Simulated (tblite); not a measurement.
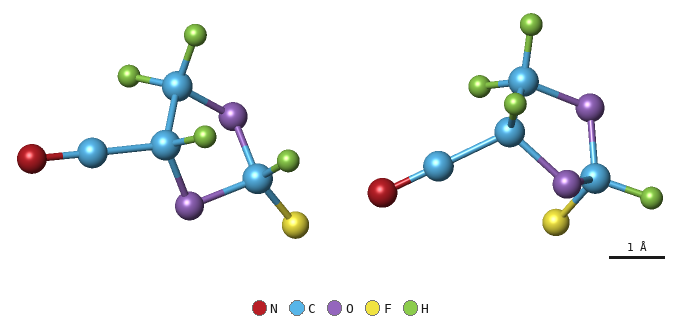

Two geometries of C₄H₄FNO₂, drawn at one scale. One is the start of a relaxation, the other its converged end. The picture is a ball-and-stick view, seen at a tilt.

Method: tblite 0.8.0, GFN2-xTB geometry optimisation, gas phase. 

Which one is relaxed?

The right one is the relaxed one. The energy falls by 97.1 kJ/mol in 70 geometry steps. The atom that moves furthest after the best rigid fit is the F atom (1.46 Å). Largest moves by element: F 1.46 Å, H 1.20 Å, O 1.20 Å, N 0.94 Å, C 0.37 Å. Some distances before and after: C–O 1.411 → 1.365 Å, C–C 1.518 → 1.554 Å, C–F 1.352 → 1.386 Å, C–C 1.422 → 1.454 Å. Bond angles that change, for instance: O–C–O 98.4° → 108.7°, C–O–C 98.6° → 106.7°, F–C–H 113.4° → 106.3°. Among other motions, torsion angles change about C–O by about 95°, C–O by about 80°, C–O by about 70°. The run took 0.29 s on 1 thread of Arm Neoverse V2, on a shared host.
